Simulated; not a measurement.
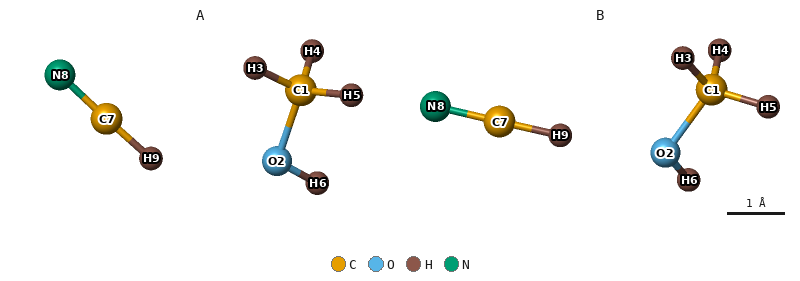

Two geometries of C2H5NO (coarse preliminary run), drawn at one scale. One is the start of a relaxation, the other its converged end. A ball-and-stick model, seen at a tilt.

Method: RKS PBE-D4/def2-SVP. Settings: force threshold 0.03 eV/Å; at most 250 steps.

**Which of the two is the end point?**

Structure B is the relaxed one. Over 11 accepted moves (13 points after the start) the energy falls by 4.45 kcal/mol. The largest force component goes from 2.8 to 0.0099 eV/Å. The line search rejected the trial steps at points 2, 7 of the run, counted from 0. The largest move after the best rigid fit is that of N8, 0.76 Å. By element the largest moves are N 0.76 Å, H 0.58 Å, O 0.34 Å, C 0.20 Å. Near-neighbour distances that change, for instance: C7–H9 1.061 → 1.106 Å, C7–N8 1.139 → 1.168 Å, C1–H3 1.090 → 1.108 Å, O2–H6 0.963 → 0.974 Å.

Limits of the set-up: the start holds two separate molecules, 2.2 Å apart at their closest, whose relative position is a soft coordinate.

Cost: the run behind this (9 atoms in its input) needed 10 s of wall time on 4 threads of Arm Neoverse V1. Command: `dft run in.yaml --threads 4 --pin off --events-out ev --progress --plain --max-ram 9574MiB`. The host was shared, and the program was a development build.
